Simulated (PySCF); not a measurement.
# C6H8: reorganisation energies

Aim: compute the reorganisation energies of C6H8 (`C=C/C=C/C=C`).

Programs: PySCF 2.14.0, with routines of our own; each step states its level. All values are computed. Atoms count from 0.

## Step 1: The starting structure

14 atoms, charge 0, multiplicity 1; geometry from: GFN2-xTB.

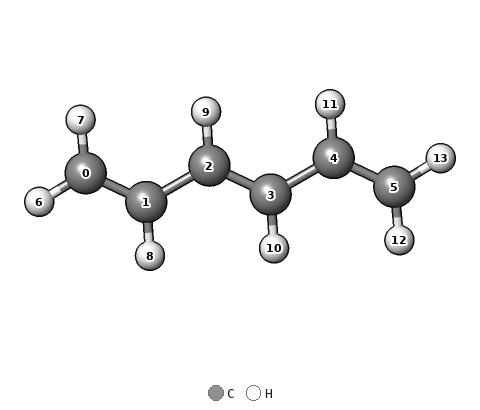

The starting geometry (carbon grey, hydrogen white).

## Step 2: Optimising the geometry at LC-wPBE/def2-SV(P)

Job settings and geometry (Å):

```
{"job": {"xc": "LC-wPBE", "basis": "def2-SV(P)", "grid": 1, "kind": "geom"}, "charge": 0, "multiplicity": 1}
C     -2.957179     0.902438    -0.432964
C     -1.892931     0.318008     0.113582
C     -0.537163     0.598402    -0.277594
C      0.537375     0.010764     0.274137
C      1.892694     0.292967    -0.117457
C      2.957163    -0.289375     0.430588
H     -3.960415     0.672005    -0.119006
H     -2.857215     1.634142    -1.217882
H     -2.021693    -0.414993     0.900120
H     -0.402320     1.330558    -1.064137
H      0.403194    -0.721315     1.061086
H      2.021593     1.025292    -0.904628
H      2.856019    -1.021178     1.215155
H      3.960200    -0.058162     0.116833
```

Run with:

```bash
$ OMP_NUM_THREADS=1 python excited_run.py task.json out
```

This one command runs all jobs of the session in turn.

Output:

```text
step   0  E = -233.03256218  max force = 0.013024
step   1  E = -233.03486568  max force = 0.002912
step   2  E = -233.03489386  max force = 0.000720
step   3  E = -233.03488391  max force = 0.001242
step   4  E = -233.03489763  max force = 0.000443
optimisation converged
```

Run time: 33 s. Hardware: 1 thread of Arm Neoverse V1, shared host; peak memory 0.53 GiB.

The steps of the relaxation:

```csv
step,energy from step 0 (eV),largest force component (eV/Å)
0,0.0000,0.6697
1,-0.0627,0.1497
2,-0.0634,0.0370
3,-0.0632,0.0639
4,-0.0636,0.0228
```

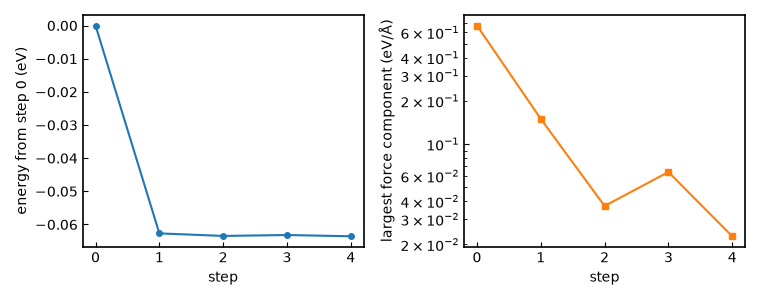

Energy and largest force along the relaxation.

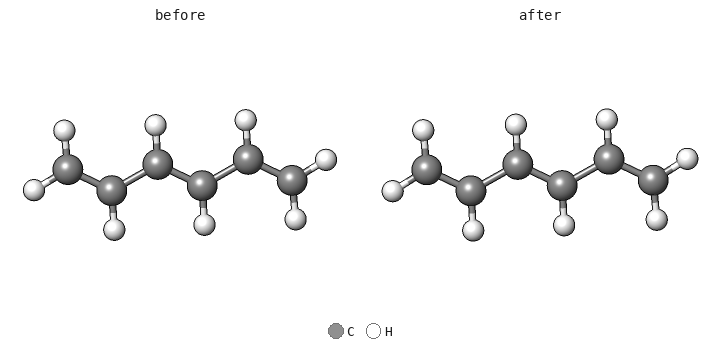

The geometry before (left) and after (right).

Close pairs (by a distance rule), those that changed most:

```csv
bond,before (Å),after (Å),change (Å)
C1–C2,1.439,1.461,+0.022
C3–C4,1.439,1.461,+0.022
C5–H12,1.078,1.096,+0.018
C0–H7,1.078,1.096,+0.018
C5–H13,1.076,1.094,+0.018
C0–H6,1.076,1.094,+0.018
C2–H9,1.083,1.097,+0.014
C3–H10,1.083,1.097,+0.014
```

The final coordinates are the input of the step that follows.

```csv
at the end point,value
point group (found at 0.08 Å tolerance),C2h
"rotational constants (GHz, main isotopes)","26.368, 1.334, 1.270"
dipole moment (D),0.00
```

## Step 3: Relaxation after adding or removing an electron (C₆H₈+ (doublet)): UKS LC-wPBE/def2-SV(P)

Job settings and geometry (Å):

```
{"job": {"kind": "ionopt", "ions": [1], "xc": "LC-wPBE", "basis": "def2-SV(P)", "grid": 1}, "charge": 1, "multiplicity": 2}
C     -2.891307     0.898082    -0.415884
C     -1.821363     0.317829     0.132161
C     -0.442076     0.599783    -0.258147
C      0.631310     0.015961     0.293889
C      2.010591     0.297883    -0.096451
C      3.080350    -0.282387     0.451894
H     -3.906283     0.653052    -0.088465
H     -2.790150     1.641838    -1.214522
H     -1.959152    -0.422468     0.929581
H     -0.297293     1.339433    -1.055585
H      0.486525    -0.723700     1.091310
H      2.148475     1.038075    -0.893953
H      2.978399    -1.025994     1.250611
H      4.095378    -0.037510     0.124539
```

Level: UKS LC-wPBE/def2-SV(P) geometry optimisation of the ion from the geometry of its parent, gas phase.

Output:

```text
step       E/Eh        max force   <S^2>
  0    -232.73115182   0.062802   0.8532
  1    -232.73339839   0.024607   0.8784
  2    -232.73526869   0.017380   0.8829
  3    -232.73953725   0.007644   0.8803
  4    -232.73953400   0.008271   0.8775
  5    -232.74006457   0.001739   0.8798
  6    -232.74005144   0.001600   0.8807
  7    -232.74010271   0.000906   0.8803
  8    -232.74010024   0.001018   0.8804
  9    -232.74010544   0.000364   0.8804
optimisation converged
```

Wall time 1.9 min (1 thread of Arm Neoverse V1, shared host); peak memory 0.59 GiB.

Key values:

```csv
quantity,value
geometry moved (RMSD),0.035 Å
⟨S²⟩,0.880
```

Bonds of the start that changed most:

```csv
bond,start (Å),end (Å)
C2–C3,1.341,1.396
C3–C4,1.461,1.407
C1–C2,1.461,1.407
C0–C1,1.335,1.370
C4–C5,1.335,1.370
C1–H8,1.097,1.095
```

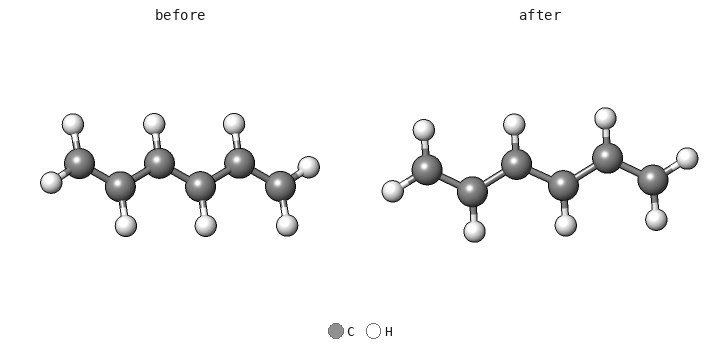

Before and after.

Mulliken spin populations:

C0 0.54; C1 -0.19; C2 0.20; C3 0.20; C4 -0.19; C5 0.54; H6 -0.03; H7 -0.03; H8 0.01; H9 -0.01; H10 -0.01; H11 0.01; H12 -0.03; H13 -0.03

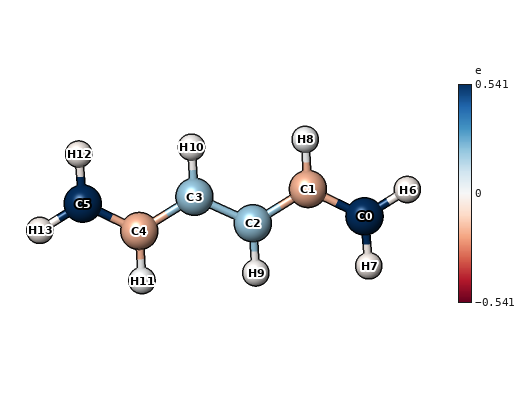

Mulliken spin populations, as colours on the atoms.

## Step 4: Relaxation after adding or removing an electron (C₆H₈− (doublet)): UKS LC-wPBE/def2-SV(P)

The job, as its differences from that of step 3:

```diff
@@ -1,2 +1,2 @@
-{"job": {"kind": "ionopt", "ions": [1], "xc": "LC-wPBE", "basis": "def2-SV(P)", "grid": 1}, "charge": 1, "multiplicity": 2}
+{"job": {"kind": "ionopt", "ions": [-1], "xc": "LC-wPBE", "basis": "def2-SV(P)", "grid": 1}, "charge": -1, "multiplicity": 2}
 C     -2.891307     0.898082    -0.415884
```

Method: UKS LC-wPBE/def2-SV(P) geometry optimisation of the ion from the geometry of its parent, gas phase.

Output:

```text
step       E/Eh        max force   <S^2>
  0    -233.01915843   0.067413   0.8138
  1    -233.02560661   0.020738   0.8376
  2    -233.02759311   0.015072   0.8330
  3    -233.02960080   0.010741   0.8321
  4    -233.02999623   0.007336   0.8330
  5    -233.03023488   0.003835   0.8302
  6    -233.03039761   0.001510   0.8314
  7    -233.03043040   0.002044   0.8317
  8    -233.03044436   0.001451   0.8314
  9    -233.03044979   0.000383   0.8315
optimisation converged
```

Run time: 1.8 min. Hardware: 1 thread of Arm Neoverse V1, shared host; peak memory 0.67 GiB.

From this job:

```csv
quantity,value
geometry moved (RMSD),0.078 Å
⟨S²⟩,0.832
```

Bonds of the start that changed most:

```csv
bond,start (Å),end (Å)
C2–C3,1.341,1.406
C3–C4,1.461,1.410
C1–C2,1.461,1.410
C4–C5,1.335,1.379
C0–C1,1.335,1.379
C4–H11,1.097,1.103
```

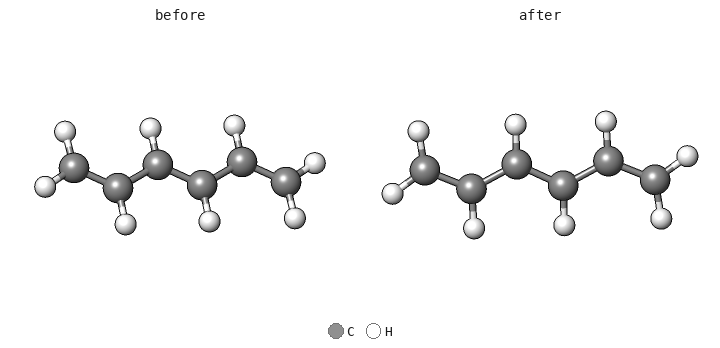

Before and after.

## Step 5: Reorganisation energies: UKS LC-wPBE/def2-SV(P)

The job, as its differences from that of step 4:

```diff
@@ -1,2 +1,2 @@
-{"job": {"kind": "ionopt", "ions": [-1], "xc": "LC-wPBE", "basis": "def2-SV(P)", "grid": 1}, "charge": -1, "multiplicity": 2}
+{"job": {"kind": "reorg", "ions": [1, -1], "xc": "LC-wPBE", "basis": "def2-SV(P)", "grid": 1}, "charge": 0, "multiplicity": 1}
 C     -2.891307     0.898082    -0.415884
```

Method: UKS LC-wPBE/def2-SV(P) four-point reorganisation energy, gas phase.

Output:

```text
final grid: 50856 points
cycle   1  E = -233.0097864416  dE =  8.672e-01  |g| = 2.371e-01  |ddm| = 3.795e+00
cycle   2  E = -233.0326190179  dE = -2.283e-02  |g| = 7.171e-02  |ddm| = 4.998e-01
cycle   3  E = -233.0343697659  dE = -1.751e-03  |g| = 3.917e-02  |ddm| = 1.516e-01
cycle   4  E = -233.0348400846  dE = -4.703e-04  |g| = 1.155e-02  |ddm| = 5.991e-02
cycle   5  E = -233.0348888593  dE = -4.877e-05  |g| = 2.986e-03  |ddm| = 1.538e-02
cycle   6  E = -233.0348970229  dE = -8.164e-06  |g| = 7.561e-04  |ddm| = 7.616e-03
cycle   7  E = -233.0348975931  dE = -5.702e-07  |g| = 2.895e-04  |ddm| = 2.115e-03
cycle   8  E = -233.0348976301  dE = -3.699e-08  |g| = 5.812e-05  |ddm| = 4.924e-04
cycle   9  E = -233.0348976321  dE = -2.024e-09  |g| = 6.560e-06  |ddm| = 1.406e-04
cycle  10  E = -233.0348976321  dE = -2.728e-11  |g| = 1.203e-06  |ddm| = 2.193e-05
converged SCF energy = -233.0348976321

hole transfer: vertical 8.2796 eV, relaxation of the ion converged
  adiabatic 8.0217 eV, lambda(ion) 0.2579, lambda(parent) 0.2675, total 0.5254 eV

electron transfer: vertical -0.4665 eV, relaxation of the ion converged
  adiabatic -0.1210 eV, lambda(ion) 0.3455, lambda(parent) 0.3568, total 0.7023 eV
```

Wall time 5.6 s (1 thread of Arm Neoverse V1, shared host); peak memory 0.6 GiB.

## Step 6: Results

```
                                                       quantity                                                       value
                                                    point group                                                         C2h
                           rotational constants (main isotopes)                                       26.37, 1.33, 1.27 GHz
         geometry moved (RMSD) (step 3, UKS LC-wPBE/def2-SV(P))                                                     0.035 Å
         geometry moved (RMSD) (step 4, UKS LC-wPBE/def2-SV(P))                                                     0.078 Å
    hole reorganisation energy (step 5, UKS LC-wPBE/def2-SV(P))                                                   0.5254 eV
electron reorganisation energy (step 5, UKS LC-wPBE/def2-SV(P))  0.7023 eV (the anion is unbound at the neutral's geometry)
```

What this shows: Over 4 steps the energy fell by 0.064 eV; of the close pairs, C1–C2 changed most, 1.439 to 1.461 Å. In step 3 the state is spin-contaminated. In step 3 (relaxation after adding or removing an electron), among the bonds C2–C3 changes most, from 1.341 to 1.396 Å. The extra electron is unbound or barely bound here, so the anion's values hang on the basis. In step 4 (relaxation after adding or removing an electron), among the bonds C2–C3 changes most, from 1.341 to 1.406 Å. In step 5 the cation is spin-contaminated.
